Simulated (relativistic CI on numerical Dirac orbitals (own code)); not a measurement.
**W⁵⁺: relativistic CI calculation**

System: W⁵⁺.
Method: Dirac-Coulomb-Breit CI, KLI orbitals optimised for each configuration, model QED (radiative potential, 1s self-energy scaled to tabulated hydrogen-like ionisation energies), valence Slater integrals scaled by 0.9, multiplet model of core-to-valence dipole absorption in a parametric crystal field (relativistic CI on numerical Dirac orbitals, in-house).

**Key numbers**

| quantity | value |
| --- | --- |
| outcome | converged |
| hardware | 1 CPU thread, shared host |

**Remarks**

To bear in mind: free-ion energies, so absolute edge positions are off by a few eV from solids.

**The input**
```
atom W  Z=74  charge=5  electrons=69
nucleus A=184  rms_radius_fm=5.3658
hamiltonian dirac-coulomb  breit=on  qed=on  c_scale=1
orbitals kli  potential=per-configuration
slater_scale 0.9
correlation none
mixing on
configurations
  [Xe] 4f14 5d
  [He] 2s2 2p5 3s2 3p6 3d10 4s2 4p6 4d10 4f14 5s2 5p6 5d2
end
absorption L2,3 T=80 lorentz=5 gauss=1
crystal_field D4h 10Dq=63100 Ds=1070 Dt=260
```

The program writes its results to a structured record and prints no log; tables and figures of this report are taken from that record.

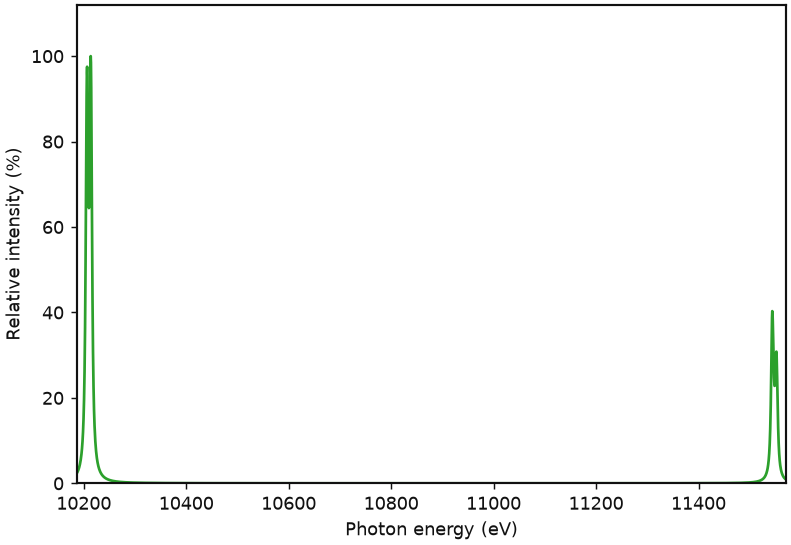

**Figure 1.** L₂,₃ X-ray absorption of W VI (W⁵⁺), [Xe] 4f¹⁴ 5d, in a field of D4h symmetry with 10Dq = 63,100, Ds = 1,070, Dt = 260 cm⁻¹. Multiplet model: relativistic Dirac–Coulomb–Breit theory, one configuration a step, Slater integrals scaled by 0.9, 80 K, Voigt broadening (Lorentzian 5 eV, Gaussian 1 eV full widths), computed with a radial Dirac CI code. The main maxima lie at 10206.4 eV (98), 10213.6 eV (100), 11544.1 eV (40) and 11551.9 eV (31), heights in % of the largest; the centroid is at 10569.7 eV. The lower edge holds 0.73 of the intensity (branching ratio, edges parted at 10884 eV), and the core spin-orbit splitting of the orbitals is 1370 eV. The ground state has S = 0.50.

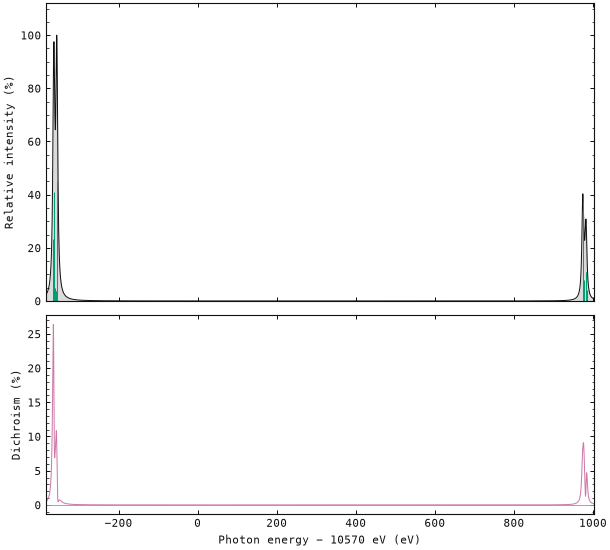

**Figure 2.** L₂,₃ X-ray absorption of W⁵⁺, [Xe] 4f¹⁴ 5d, in a field of D4h symmetry with 10Dq = 63,100, Ds = 1,070, Dt = 260 cm⁻¹. Sticks are the strongest transitions, on a scale of their own. Dichroism is for the ground state at zero temperature, magnetised by an exchange field of 10 meV on Sz. The ground state has S = 0.50. The circular dichroism (Δm = −1 less Δm = +1) is largest at 10205.0 eV, 26 % of the isotropic maximum; its integrals over the lower and upper edge are 0.036 and 0.018 of the sum over the three polarisations. The magnetised ground state has ⟨Lz⟩ = 1.00 and ⟨Sz⟩ = −0.50.
